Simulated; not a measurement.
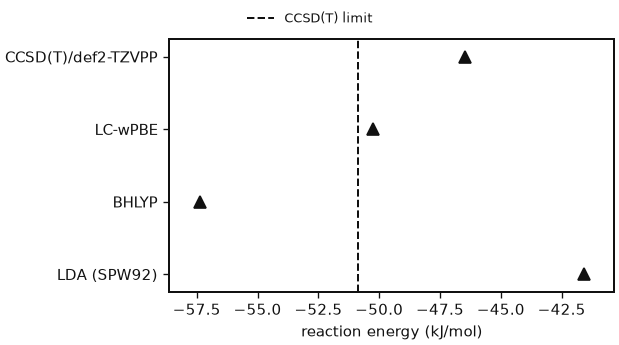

Electronic reaction energy of CH₅ClNOY (C[O][Y]([NH2])[Cl]) + HCl (Cl) → YNH₂Cl₂ ([NH2][Y]([Cl])[Cl]) + CH₄O (CO) (SMILES in brackets) at several levels (functionals in def2-TZVPP unless a basis is named), isolated molecules at PBE0-D4 triple-zeta geometries, minima by their frequencies, no zero-point or thermal terms. The line is frozen-core CCSD(T) at the basis limit (MP2 extrapolated from triple and quadruple zeta, plus CCSD(T) less MP2 in a smaller set). The distance of CCSD(T)/def2-TZVPP to the limit includes basis error. Core potentials past Kr. The limit lies 4.4 kJ/mol from CCSD(T)/def2-TZVPP, so the line itself is uncertain by a part of that.

> What range do the values span, the line included?

From −57.4 kJ/mol (BHLYP) to −41.6 kJ/mol (LDA (SPW92)).

> Which level comes closest to the line (CCSD(T) limit), and which misses most?

Closest LC-wPBE (−50.3 kJ/mol), against −50.9 kJ/mol; farthest LDA (SPW92) (−41.6 kJ/mol).

Note: outer-core shells are correlated without core-valence functions, which makes the correlated values less sure; one conformer of each flexible molecule.
